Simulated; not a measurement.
## Geometry relaxation of AlNi$_{5}$ (part 1 of 2)

System: AlNi$_{5}$ (Cmmm, 6 atoms in the cell).
Method: DFT PBE, scalar-relativistic, plane waves, PAW, spin-polarised.

The structure was made by a generator, so it may or may not be a known phase. Figures and captions count atoms from 1; the log counts them from 0 in places.

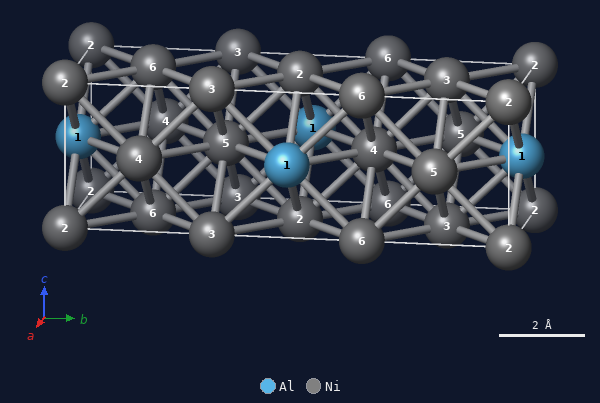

Fig. 1: The input geometry (ball-and-stick view of the cell 2 times as large as that of the calculation, set on its symmetry axes, seen slightly off an axis; atoms are numbered from 1 in the order of the input). An atom can appear more than once, as a periodic image. Near neighbours in the periodic cell (some may lie outside the picture): Al has 12 Ni at 2.51 to 2.52 Å; Ni has 4 Al at 2.51 Å and 8 Ni at 2.50 to 2.53 Å; Ni has 2 Al at 2.52 Å and 10 Ni at 2.48 to 2.53 Å.

Input file:
```yaml
crystal:
  lattice:
    - [1.7858012605, -5.3055494633, 0.0]
    - [1.7858012605, 5.3055494633, 0.0]
    - [0.0, 0.0, 3.5368311476]
  atoms:
    - { symbol: Al, position: [0.5, 0.5, 0.5] }
    - { symbol: Ni, position: [0.0, 0.0, 0.0], spin: 0.3 }
    - { symbol: Ni, position: [0.6690710056, 0.3309289944, 0.0], spin: 0.34 }
    - { symbol: Ni, position: [0.8328550523, 0.1671449477, 0.5], spin: 0.35 }
    - { symbol: Ni, position: [0.1671449477, 0.8328550523, 0.5], spin: 0.35 }
    - { symbol: Ni, position: [0.3309289944, 0.6690710056, 0.0], spin: 0.34 }
basis:
  ecutwfc: 420
kpoints:
  mp_grid: { grid: [12, 12, 10] }
hamiltonian:
  xc: pbe
scf:
  occupations: { method: gaussian, width: 0.2 }
output:
  forces: true
  stress: true
  eigenvalues: true
  populations: true
magnetization:
  spin_polarized: true
relax:
  adjacent_minimum: "off"
  f_tol: 0.001
  max_steps: 60
  cell: { stress_tol: 0.01 }
```

Machine: 4 threads of Intel Xeon @ 2.70GHz, 189 GiB of memory available, shared host.

Command:
```bash
dft run input.yaml --threads 4 --pin off --max-ram 8192MiB --backend cpu --events-out ev --progress --plain --runs-dir out
```

What the program printed:
```
Engine: dft, x86_64-unknown-linux-gnu
Pseudopotentials: kind: paw
Pseudopotential: Al, paw, valence charge 3, recommended cutoff 420 eV (normal), Al.paw
Pseudopotential: Ni, paw, valence charge 18, recommended cutoff 420 eV (normal), Ni.paw
Functional definition: PBE
  parameter kappa = 0.804
  parameter beta = 0.06672455060314922
  exchange = pbe_x(kappa = kappa, mu = beta*pi^2/3)
  correlation = pbe_c(beta = beta)
Crystal: 6 atoms, lattice volume = 67.021 Å³
Basis set: ecut = 420 eV, 1303 PW (Γ), exchange–correlation on 80×80×48 points (8 copies of the dense FFT grid, shifted against one another)
Bands: 57, of which v1, the nominal top of the filled ones, is band 47 counted from 1 (46 counted from 0)
Symmetry: 8 space group operations
Space group: Cmmm (ITA 65), of the structure as read, at distance tolerance 4.1e-5 Å
Magnetic group: BNS 65.481 (UNI 579), of the structure as read, at distance tolerance 4.1e-5 Å
k-points: 258 of 1440
Non-local potential: Al, projectors of the file, l = 0: 2, l = 1: 2, l = 2: 1
Non-local potential: Ni, projectors of the file, l = 0: 3, l = 1: 2, l = 2: 3, l = 3: 1
PAW form: soft (Blöchl's): semilocal exchange-correlation on the pseudo side does not see the compensation charge
PAW one-centre angular grid: Al, 110 points (default); XC on 64 Gauss nodes
PAW one-centre angular grid: Ni, 590 points (default); XC on 64 Gauss nodes
Initial density: superposition of atomic densities (chi_scale 0.1, normalization cell)
Starting moments: Σ|m| = 1.68 μB on 5 of 6 sites
Initial wavefunctions: pseudopotential atomic-orbital guess
Functional: x = pbe(κ = 0.804, μ = 0.2195149727645171), c = pbe(β = 0.06672455060314922)
iter 1 solved again at ethr=2.65e-3 eV; its pass at ethr=3.10e-3 eV (dr2=2.47e0 eV) is discarded
SCF iter   1: F=—  HF=-29733.047564 eV  |F-HF|=—  |Δ(HF+E_count)|=         —  Δρ=4.91e-2 (↑2.96e-2 ↓4.91e-2)  dr2=2.48e0  dr2_m=6.92e-2  M=1.679 μB ∫|m|=1.838 μB  β_m=0.30  ethr=2.65e-3  ⟨swp⟩=1.1  Hψ=127045  notcnv=0
Mixer restart at iter 1: flushing history
preconditioner: auto → Kerker (q_TF=auto, 2.881 Å⁻¹)  [metal: Δε(μ)=0.000 eV  Ē_g=7.077 eV  σ=0.200 eV  W_gap=0.00  n_scr=26 (ndim 8)  ℏωp=33.0 eV  f_vac=0.000  D(μ)=8.90/eV (n_scr^D=126)]
spin=Collinear: Kerker preconditioning applied to the charge; magnetization (m = ρ↑ − ρ↓) channel mixes plain (no charge-response kernel on spin).
SCF iter   2: F=—  HF=-29732.874652 eV  |F-HF|=—  |Δ(HF+E_count)|=   1.73e-1  Δρ=2.07e-2 (↑2.07e-2 ↓1.58e-2)  dr2=3.77e-1  dr2_m=4.34e-2  M=1.663 μB ∫|m|=1.861 μB  β_m=0.29  ethr=2.65e-3  ⟨swp⟩=2.1  Hψ=45544  notcnv=0
SCF iter   3: F=—  HF=-29734.438438 eV  |F-HF|=—  |Δ(HF+E_count)|=    1.56e0  Δρ=1.90e-2 (↑1.90e-2 ↓1.36e-2)  dr2=4.14e-1  dr2_m=2.61e-2  M=1.645 μB ∫|m|=1.866 μB  β_m=0.39  ethr=4.06e-4  ⟨swp⟩=2.8  Hψ=47438  notcnv=0  defer=1348
SCF iter   4: F=—  HF=-29736.597865 eV  |F-HF|=—  |Δ(HF+E_count)|=    2.16e0  Δρ=1.70e-2 (↑1.70e-2 ↓1.35e-2)  dr2=5.05e-1  dr2_m=6.34e-3  M=1.590 μB ∫|m|=1.854 μB  β_m=0.41  ethr=4.06e-4  ⟨swp⟩=2.0  Hψ=43828  notcnv=0  defer=1389
SCF iter   5: F=—  HF=-29737.386632 eV  |F-HF|=—  |Δ(HF+E_count)|=   7.89e-1  Δρ=6.06e-3 (↑5.68e-3 ↓6.06e-3)  dr2=9.77e-2  dr2_m=2.37e-3  M=1.538 μB ∫|m|=1.818 μB  β_m=0.62  ethr=4.06e-4  ⟨swp⟩=2.0  Hψ=48204  notcnv=0  defer=1427
SCF iter   6: F=—  HF=-29737.853071 eV  |F-HF|=—  |Δ(HF+E_count)|=         —  Δρ=5.92e-3 (↑5.92e-3 ↓5.38e-3)  dr2=4.26e-2  dr2_m=1.05e-2  M=1.356 μB ∫|m|=1.662 μB  β_m=0.62  ethr=1.05e-4  ⟨swp⟩=2.0  Hψ=49893  notcnv=0  defer=1426
Mixer restart at iter 6: flushing history
SCF iter   7: F=—  HF=-29737.854074 eV  |F-HF|=—  |Δ(HF+E_count)|=   1.00e-3  Δρ=6.23e-3 (↑4.89e-3 ↓6.23e-3)  dr2=4.80e-2  dr2_m=3.99e-3  M=1.336 μB ∫|m|=1.633 μB  β_m=0.57  ethr=4.58e-5  ⟨swp⟩=2.0  Hψ=49196  notcnv=0  defer=1424
SCF iter   8: F=—  HF=-29737.849088 eV  |F-HF|=—  |Δ(HF+E_count)|=   4.99e-3  Δρ=3.40e-3 (↑3.40e-3 ↓3.40e-3)  dr2=1.91e-2  dr2_m=2.53e-3  M=1.322 μB ∫|m|=1.617 μB  β_m=0.59  ethr=4.58e-5  ⟨swp⟩=2.0  Hψ=45018  notcnv=0  defer=1406
SCF iter   9: F=—  HF=-29737.845457 eV  |F-HF|=—  |Δ(HF+E_count)|=   3.63e-3  Δρ=1.39e-3 (↑1.39e-3 ↓1.27e-3)  dr2=3.43e-3  dr2_m=3.29e-4  M=1.309 μB ∫|m|=1.595 μB  β_m=0.65  ethr=2.05e-5  ⟨swp⟩=1.0  Hψ=29511  notcnv=0  defer=1406
SCF iter  10: F=—  HF=-29737.844636 eV  |F-HF|=—  |Δ(HF+E_count)|=   8.21e-4  Δρ=6.64e-4 (↑5.65e-4 ↓6.64e-4)  dr2=7.85e-4  dr2_m=1.35e-5  M=1.301 μB ∫|m|=1.582 μB  β_m=0.50  ethr=3.68e-6  ⟨swp⟩=2.1  Hψ=42416  notcnv=0  defer=1406
SCF iter  11: F=—  HF=-29737.844489 eV  |F-HF|=—  |Δ(HF+E_count)|=   1.47e-4  Δρ=1.23e-4 (↑1.23e-4 ↓9.24e-5)  dr2=2.84e-5  dr2_m=1.16e-6  M=1.298 μB ∫|m|=1.578 μB  β_m=0.64  ethr=8.44e-7  ⟨swp⟩=2.2  Hψ=39995  notcnv=0  defer=1406
SCF iter  12: F=—  HF=-29737.844484 eV  |F-HF|=—  |Δ(HF+E_count)|=   5.30e-6  Δρ=1.12e-4 (↑5.12e-5 ↓1.12e-4)  dr2=8.48e-6  dr2_m=2.30e-6  M=1.298 μB ∫|m|=1.577 μB  β_m=0.82  ethr=3.06e-8  ⟨swp⟩=2.1  Hψ=38123  notcnv=0  defer=1406
SCF iter  13: F=—  HF=-29737.844491 eV  |F-HF|=—  |Δ(HF+E_count)|=   6.90e-6  Δρ=1.39e-4 (↑1.39e-4 ↓1.21e-4)  dr2=2.51e-5  dr2_m=5.50e-8  M=1.299 μB ∫|m|=1.578 μB  β_m=0.82  ethr=9.11e-9  ⟨swp⟩=2.0  Hψ=53057  notcnv=0  defer=1406
SCF iter  14: F=—  HF=-29737.844486 eV  |F-HF|=—  |Δ(HF+E_count)|=   5.44e-6  Δρ=4.02e-5 (↑4.02e-5 ↓2.42e-5)  dr2=2.08e-6  dr2_m=6.37e-8  M=1.299 μB ∫|m|=1.579 μB  β_m=0.91  ethr=9.11e-9  ⟨swp⟩=2.4  Hψ=49189  notcnv=0  defer=1406
SCF iter  15: F=—  HF=-29737.844486 eV  |F-HF|=—  |Δ(HF+E_count)|=   3.53e-7  Δρ=1.70e-5 (↑1.70e-5 ↓7.90e-6)  dr2=3.01e-7  dr2_m=1.59e-8  M=1.299 μB ∫|m|=1.579 μB  β_m=0.95  ethr=2.23e-9  ⟨swp⟩=1.7  Hψ=34774  notcnv=0  defer=1406
SCF iter  16: F=—  HF=-29737.844486 eV  |F-HF|=—  |Δ(HF+E_count)|=   1.43e-8  Δρ=7.09e-6 (↑3.91e-6 ↓7.09e-6)  dr2=4.22e-8  dr2_m=5.73e-9  M=1.299 μB ∫|m|=1.579 μB  β_m=0.98  ethr=3.23e-10  ⟨swp⟩=2.0  Hψ=41980  notcnv=0  defer=1406
SCF iter  17: F=—  HF=-29737.844486 eV  |F-HF|=—  |Δ(HF+E_count)|=   1.94e-9  Δρ=2.05e-6 (↑1.91e-6 ↓2.05e-6)  dr2=6.18e-9  dr2_m=2.75e-10  M=1.299 μB ∫|m|=1.579 μB  β_m=0.88  ethr=4.54e-11  ⟨swp⟩=2.0  Hψ=41260  notcnv=0  defer=1406
SCF iter  18: F=-29737.844486 eV  HF=-29737.844486 eV  |F-HF|=1.47e-8  |Δ(HF+E_count)|=  4.87e-10  Δρ=3.12e-6 (↑1.92e-6 ↓3.12e-6)  dr2=1.49e-8  dr2_m=2.28e-10  M=1.299 μB ∫|m|=1.579 μB  ethr=6.64e-12  ⟨swp⟩=7.7  Hψ=112607  notcnv=0
SCF 1 converged in 18 iterations: F = -29737.844486 eV  dr2 = 1.49e-8
  greatest PAW one-centre occupation: 1.001 electrons in one spin orbital (limit 2), on the Ni atom at site 1 (counted from 0), in its partial waves of l = 1
relax step   1: F+E_penalty+E_count = -29737.84448597 eV  Δ(F+E_penalty+E_count) = +0.000e0 eV  max|allowed force component| = 3.356e-2 eV/Å  Δτ_max = 0.0000 Å  P = +0.113 GPa  Ω = 67.021 Å³  (18 SCF iters, dr2 threshold 1.00e-7 eV, accepted)
Crystal: 6 atoms, lattice volume = 67.042 Å³
Initial density: handed on by an earlier stage of this run
Starting moments: Σ|m| = 1.68 μB on 5 of 6 sites; this step starts from the density that it was given
Initial wavefunctions: those handed on with the density
iter 1 solved again at ethr=1.92e-8 eV; its pass at ethr=3.10e-3 eV (dr2=1.79e-5 eV) is discarded
SCF iter   1: F=—  HF=-29737.844581 eV  |F-HF|=—  |Δ(HF+E_count)|=         —  Δρ=9.06e-5 (↑7.48e-5 ↓9.06e-5)  dr2=1.66e-5  dr2_m=5.16e-7  M=1.299 μB ∫|m|=1.579 μB  β_m=0.65  ethr=1.92e-8  ⟨swp⟩=2.0  Hψ=114637  notcnv=0
preconditioner: auto → none  [metal: Δε(μ)=0.003 eV  Ē_g=7.546 eV  σ=0.200 eV  W_gap=0.01  n_scr=8 (ndim 8)  ℏωp=33.0 eV  f_vac=0.002  D(μ)=7.03/eV (n_scr^D=104)]
SCF iter   2: F=—  HF=-29737.844583 eV  |F-HF|=—  |Δ(HF+E_count)|=   2.03e-6  Δρ=1.04e-4 (↑9.62e-5 ↓1.04e-4)  dr2=2.91e-5  dr2_m=1.26e-7  M=1.299 μB ∫|m|=1.579 μB  β_m=0.31  ethr=1.78e-8  ⟨swp⟩=2.0  Hψ=46384  notcnv=0
SCF iter   3: F=—  HF=-29737.844577 eV  |F-HF|=—  |Δ(HF+E_count)|=   6.43e-6  Δρ=3.42e-5 (↑2.36e-5 ↓3.42e-5)  dr2=4.76e-7  dr2_m=1.61e-7  M=1.299 μB ∫|m|=1.579 μB  β_m=0.39  ethr=1.78e-8  ⟨swp⟩=2.0  Hψ=42316  notcnv=0
SCF iter   4: F=—  HF=-29737.844577 eV  |F-HF|=—  |Δ(HF+E_count)|=   2.31e-7  Δρ=1.94e-5 (↑8.86e-6 ↓1.94e-5)  dr2=1.65e-7  dr2_m=3.97e-8  M=1.299 μB ∫|m|=1.579 μB  β_m=0.38  ethr=5.12e-10  ⟨swp⟩=2.0  Hψ=43234  notcnv=0
SCF iter   5: F=—  HF=-29737.844577 eV  |F-HF|=—  |Δ(HF+E_count)|=   1.48e-7  Δρ=8.04e-6 (↑6.08e-6 ↓8.04e-6)  dr2=3.38e-8  dr2_m=1.57e-8  M=1.299 μB ∫|m|=1.579 μB  β_m=0.50  ethr=1.78e-10  ⟨swp⟩=2.0  Hψ=42638  notcnv=0
SCF iter   6: F=—  HF=-29737.844577 eV  |F-HF|=—  |Δ(HF+E_count)|=   1.37e-7  Δρ=7.40e-6 (↑3.74e-6 ↓7.40e-6)  dr2=5.14e-8  dr2_m=9.85e-9  M=1.300 μB ∫|m|=1.579 μB  β_m=0.46  ethr=3.64e-11  ⟨swp⟩=2.0  Hψ=52782  notcnv=0
SCF iter   7: F=—  HF=-29737.844577 eV  |F-HF|=—  |Δ(HF+E_count)|=   3.66e-8  Δρ=6.21e-6 (↑2.02e-6 ↓6.21e-6)  dr2=1.51e-8  dr2_m=7.94e-9  M=1.300 μB ∫|m|=1.579 μB  β_m=0.69  ethr=3.64e-11  ⟨swp⟩=2.0  Hψ=42499  notcnv=0
SCF iter   8: F=-29737.844577 eV  HF=-29737.844577 eV  |F-HF|=1.55e-8  |Δ(HF+E_count)|=   4.51e-8  Δρ=3.31e-6 (↑2.36e-6 ↓3.31e-6)  dr2=1.61e-8  dr2_m=8.77e-10  M=1.300 μB ∫|m|=1.579 μB  ethr=1.62e-11  ⟨swp⟩=1.9  Hψ=92003  notcnv=0
SCF 2 converged in 8 iterations: F = -29737.844577 eV  dr2 = 1.61e-8
relax step   2: F+E_penalty+E_count = -29737.84457742 eV  Δ(F+E_penalty+E_count) = -9.145e-5 eV  max|allowed force component| = 2.228e-2 eV/Å  Δτ_max = 0.0011 Å  P = +0.053 GPa  Ω = 67.042 Å³  energy of the carried Pulay correction = -7.624e-6 eV  (8 SCF iters, dr2 threshold 8.60e-8 eV, accepted)
Crystal: 6 atoms, lattice volume = 67.049 Å³
Basis set: ecut = 420 eV, 1311 PW (Γ), exchange–correlation on 80×80×48 points (8 copies of the dense FFT grid, shifted against one another)
iter 1 solved again at ethr=6.19e-8 eV; its pass at ethr=3.10e-3 eV (dr2=5.76e-5 eV) is discarded
SCF iter   1: F=—  HF=-29737.844670 eV  |F-HF|=—  |Δ(HF+E_count)|=         —  Δρ=1.75e-4 (↑1.27e-4 ↓1.75e-4)  dr2=5.33e-5  dr2_m=2.49e-6  M=1.300 μB ∫|m|=1.579 μB  β_m=0.65  ethr=6.19e-8  ⟨swp⟩=2.2  Hψ=115191  notcnv=0
preconditioner: auto → none  [metal: Δε(μ)=0.002 eV  Ē_g=7.544 eV  σ=0.200 eV  W_gap=0.01  n_scr=8 (ndim 8)  ℏωp=33.0 eV  f_vac=0.002  D(μ)=7.06/eV (n_scr^D=104)]
SCF iter   2: F=—  HF=-29737.844667 eV  |F-HF|=—  |Δ(HF+E_count)|=   3.28e-6  Δρ=9.46e-5 (↑9.46e-5 ↓8.91e-5)  dr2=4.50e-5  dr2_m=5.53e-7  M=1.300 μB ∫|m|=1.579 μB  β_m=0.35  ethr=5.73e-8  ⟨swp⟩=2.0  Hψ=43368  notcnv=0
SCF iter   3: F=—  HF=-29737.844656 eV  |F-HF|=—  |Δ(HF+E_count)|=   1.08e-5  Δρ=6.71e-5 (↑3.82e-5 ↓6.71e-5)  dr2=1.46e-6  dr2_m=6.04e-7  M=1.300 μB ∫|m|=1.579 μB  β_m=0.41  ethr=4.84e-8  ⟨swp⟩=2.0  Hψ=41513  notcnv=0
SCF iter   4: F=—  HF=-29737.844656 eV  |F-HF|=—  |Δ(HF+E_count)|=   3.69e-7  Δρ=2.89e-5 (↑2.80e-5 ↓2.89e-5)  dr2=4.39e-7  dr2_m=1.69e-7  M=1.299 μB ∫|m|=1.579 μB  β_m=0.41  ethr=1.57e-9  ⟨swp⟩=2.0  Hψ=44399  notcnv=0
SCF iter   5: F=—  HF=-29737.844656 eV  |F-HF|=—  |Δ(HF+E_count)|=   7.11e-8  Δρ=1.69e-5 (↑7.85e-6 ↓1.69e-5)  dr2=5.51e-8  dr2_m=6.89e-8  M=1.299 μB ∫|m|=1.578 μB  β_m=0.47  ethr=4.72e-10  ⟨swp⟩=2.2  Hψ=46049  notcnv=0
SCF iter   6: F=—  HF=-29737.844656 eV  |F-HF|=—  |Δ(HF+E_count)|=   2.90e-8  Δρ=7.84e-6 (↑7.84e-6 ↓7.23e-6)  dr2=4.34e-8  dr2_m=2.20e-8  M=1.299 μB ∫|m|=1.578 μB  β_m=0.49  ethr=5.92e-11  ⟨swp⟩=2.0  Hψ=52570  notcnv=0
SCF iter   7: F=—  HF=-29737.844656 eV  |F-HF|=—  |Δ(HF+E_count)|=   2.11e-9  Δρ=5.71e-6 (↑5.71e-6 ↓4.34e-6)  dr2=1.60e-8  dr2_m=9.74e-9  M=1.299 μB ∫|m|=1.578 μB  β_m=0.54  ethr=4.66e-11  ⟨swp⟩=2.0  Hψ=47592  notcnv=0
SCF iter   8: F=—  HF=-29737.844656 eV  |F-HF|=—  |Δ(HF+E_count)|=   1.23e-9  Δρ=2.04e-6 (↑2.04e-6 ↓1.44e-6)  dr2=9.53e-10  dr2_m=1.33e-9  M=1.299 μB ∫|m|=1.578 μB  β_m=0.60  ethr=1.72e-11  ⟨swp⟩=2.0  Hψ=39698  notcnv=0
SCF iter   9: F=—  HF=-29737.844656 eV  |F-HF|=—  |Δ(HF+E_count)|=  7.35e-10  Δρ=9.11e-7 (↑7.78e-7 ↓9.11e-7)  dr2=8.79e-10  dr2_m=1.63e-10  M=1.299 μB ∫|m|=1.578 μB  β_m=0.51  ethr=1.02e-12  ⟨swp⟩=2.0  Hψ=47509  notcnv=0
SCF iter  10: F=-29737.844656 eV  HF=-29737.844656 eV  |F-HF|=1.63e-8  |Δ(HF+E_count)|=   1.27e-9  Δρ=3.51e-6 (↑1.79e-6 ↓3.51e-6)  dr2=1.74e-8  dr2_m=4.93e-10  M=1.299 μB ∫|m|=1.578 μB  ethr=1.00e-12  ⟨swp⟩=1.9  Hψ=78346  notcnv=0
SCF 3 converged in 10 iterations: F = -29737.844656 eV  dr2 = 1.74e-8
relax step   3: F+E_penalty+E_count = -29737.84465642 eV  Δ(F+E_penalty+E_count) = -7.900e-5 eV  max|allowed force component| = 3.137e-3 eV/Å  Δτ_max = 0.0024 Å  P = +0.033 GPa  Ω = 67.049 Å³  energy of the carried Pulay correction = -1.021e-5 eV  (10 SCF iters, dr2 threshold 3.10e-8 eV, accepted)
Crystal: 6 atoms, lattice volume = 67.062 Å³
Basis set: ecut = 420 eV, 1319 PW (Γ), exchange–correlation on 80×80×48 points (8 copies of the dense FFT grid, shifted against one another)
iter 1 solved again at ethr=2.35e-9 eV; its pass at ethr=3.10e-3 eV (dr2=2.19e-6 eV) is discarded
SCF iter   1: F=—  HF=-29737.844655 eV  |F-HF|=—  |Δ(HF+E_count)|=         —  Δρ=3.34e-5 (↑3.34e-5 ↓3.21e-5)  dr2=2.00e-6  dr2_m=2.93e-8  M=1.299 μB ∫|m|=1.578 μB  β_m=0.65  ethr=2.35e-9  ⟨swp⟩=2.0  Hψ=114581  notcnv=0
preconditioner: auto → none  [metal: Δε(μ)=0.002 eV  Ē_g=7.543 eV  σ=0.200 eV  W_gap=0.01  n_scr=8 (ndim 8)  ℏωp=33.0 eV  f_vac=0.002  D(μ)=7.06/eV (n_scr^D=104)]
SCF iter   2: F=—  HF=-29737.844655 eV  |F-HF|=—  |Δ(HF+E_count)|=   3.44e-7  Δρ=4.87e-5 (↑4.26e-5 ↓4.87e-5)  dr2=3.13e-6  dr2_m=1.81e-8  M=1.299 μB ∫|m|=1.578 μB  β_m=0.30  ethr=2.15e-9  ⟨swp⟩=2.0  Hψ=50720  notcnv=0
SCF iter   3: F=—  HF=-29737.844654 eV  |F-HF|=—  |Δ(HF+E_count)|=   9.73e-7  Δρ=7.77e-6 (↑7.30e-6 ↓7.77e-6)  dr2=1.96e-8  dr2_m=2.11e-8  M=1.299 μB ∫|m|=1.578 μB  β_m=0.39  ethr=2.15e-9  ⟨swp⟩=2.0  Hψ=42485  notcnv=0
SCF iter   4: F=—  HF=-29737.844654 eV  |F-HF|=—  |Δ(HF+E_count)|=   7.26e-8  Δρ=7.53e-6 (↑4.19e-6 ↓7.53e-6)  dr2=1.81e-8  dr2_m=1.70e-8  M=1.299 μB ∫|m|=1.578 μB  β_m=0.47  ethr=2.11e-11  ⟨swp⟩=2.2  Hψ=50593  notcnv=0
SCF iter   5: F=—  HF=-29737.844654 eV  |F-HF|=—  |Δ(HF+E_count)|=   9.71e-8  Δρ=7.51e-6 (↑2.54e-6 ↓7.51e-6)  dr2=1.57e-8  dr2_m=1.42e-8  M=1.300 μB ∫|m|=1.579 μB  β_m=0.74  ethr=1.95e-11  ⟨swp⟩=2.2  Hψ=47810  notcnv=0
SCF iter   6: F=—  HF=-29737.844654 eV  |F-HF|=—  |Δ(HF+E_count)|=   6.00e-8  Δρ=7.94e-6 (↑6.55e-6 ↓7.94e-6)  dr2=7.02e-8  dr2_m=8.59e-9  M=1.300 μB ∫|m|=1.579 μB  β_m=0.65  ethr=1.69e-11  ⟨swp⟩=2.0  Hψ=52907  notcnv=0  recentre
SCF iter   7: F=—  HF=-29737.844654 eV  |F-HF|=—  |Δ(HF+E_count)|=   5.92e-9  Δρ=3.02e-6 (↑3.02e-6 ↓1.39e-6)  dr2=7.87e-9  dr2_m=6.75e-10  M=1.300 μB ∫|m|=1.579 μB  β_m=0.66  ethr=1.69e-11  ⟨swp⟩=2.0  Hψ=54081  notcnv=0
SCF iter   8: F=—  HF=-29737.844654 eV  |F-HF|=—  |Δ(HF+E_count)|=   4.63e-9  Δρ=1.68e-6 (↑1.68e-6 ↓1.57e-6)  dr2=4.38e-9  dr2_m=1.29e-10  M=1.300 μB ∫|m|=1.579 μB  β_m=0.68  ethr=8.46e-12  ⟨swp⟩=2.0  Hψ=40927  notcnv=0
SCF iter   9: F=—  HF=-29737.844654 eV  |F-HF|=—  |Δ(HF+E_count)|=   4.94e-9  Δρ=1.35e-6 (↑1.27e-6 ↓1.35e-6)  dr2=3.06e-9  dr2_m=3.95e-11  M=1.300 μB ∫|m|=1.579 μB  β_m=0.55  ethr=4.71e-12  ⟨swp⟩=2.0  Hψ=42774  notcnv=0
SCF iter  10: F=—  HF=-29737.844654 eV  |F-HF|=—  |Δ(HF+E_count)|=   3.69e-9  Δρ=1.68e-6 (↑9.71e-7 ↓1.68e-6)  dr2=3.51e-9  dr2_m=8.97e-11  M=1.300 μB ∫|m|=1.579 μB  β_m=0.59  ethr=3.29e-12  ⟨swp⟩=2.0  Hψ=42856  notcnv=0
SCF iter  11: F=-29737.844654 eV  HF=-29737.844654 eV  |F-HF|=9.09e-11  |Δ(HF+E_count)|=  3.89e-10  Δρ=3.16e-7 (↑1.72e-7 ↓3.16e-7)  dr2=1.11e-10  dr2_m=3.95e-12  M=1.300 μB ∫|m|=1.579 μB  ethr=3.29e-12  ⟨swp⟩=2.0  Hψ=85397  notcnv=0
SCF 4 converged in 11 iterations: F = -29737.844654 eV  dr2 = 1.11e-10
```

Time and hardware: the PBE cell relaxation behind this (6 atoms in its input) took 5 min on 4 threads of Intel Xeon at 2.7 GHz. The machine was shared with other jobs. The program was a development build.
